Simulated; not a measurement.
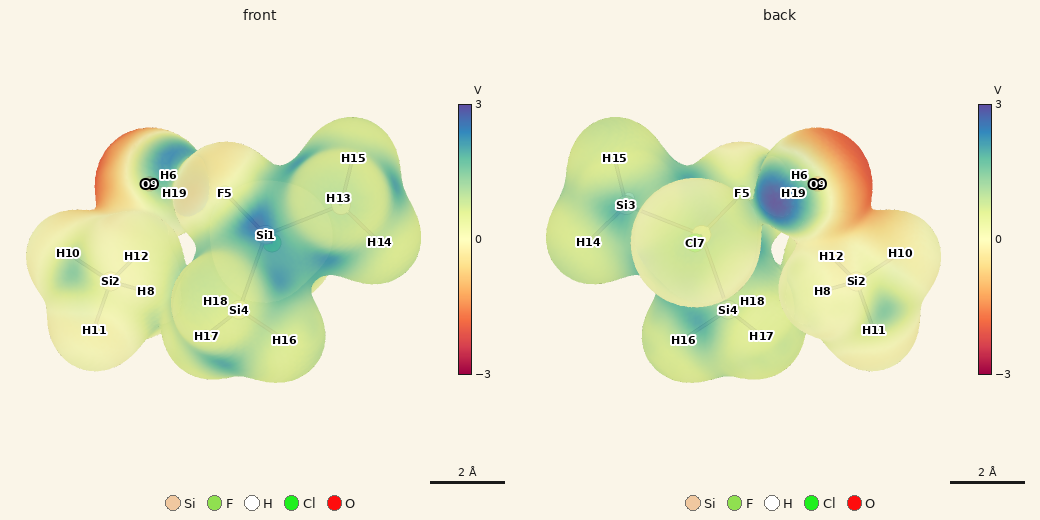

*ClFH6Si3···SiH4···H2O. The electrostatic potential painted on the density surface at 0.004 e/bohr³, seen from the front and from behind; red is negative and blue positive.*

The product side of a reaction path; geometry: PBE0-D4/def2-TZVP.

Level of theory: RKS PBE0-D4/def2-TZVPP.

```xyz
19

Si   -0.9773   -0.4951    0.7804
Si    2.4270    1.1106   -1.7178
Si   -2.9458   -1.0854    1.9101
Si   -0.6829   -1.4520   -1.3435
F    -0.9173    1.1143    0.6876
H     0.8806    2.2665    0.9550
Cl    0.6117   -1.0546    1.9757
H     2.8766    0.1478   -0.6829
O     1.8400    2.3067    1.0099
H     3.1815    2.3817   -1.6473
H     2.6639    0.4848   -3.0503
H     0.9649    1.3486   -1.6002
H    -4.1264   -0.6919    1.0968
H    -2.9422   -2.5596    2.0953
H    -2.9887   -0.4054    3.2299
H    -1.2580   -2.8221   -1.2657
H     0.7534   -1.5360   -1.7022
H    -1.4352   -0.6619   -2.3516
H     2.0740    1.6030    1.6204
```

Q: Describe the electrostatic potential map.

A: The most negative region (about −1.9 V, or −44 kcal/mol for a unit charge) lies over O9, the most positive (about +2.6 V, or +60 kcal/mol for a unit charge) over Si1 and H19. O9 is a likely acceptor of a hydrogen bond.

Timing: the PBE0-D4/def2-TZVPP run behind this (19 atoms in its input) took 14 s of wall time on one NVIDIA H100 GPU, with 4 threads of AMD EPYC 7R13. The command was `dft run in.yaml --threads 4 --pin off --events-out ev --progress --plain --max-ram 66560MiB --backend cuda --devices 0, --max-vram 37GiB`. The host and GPU were shared, so the time is rough. The program was a development build.
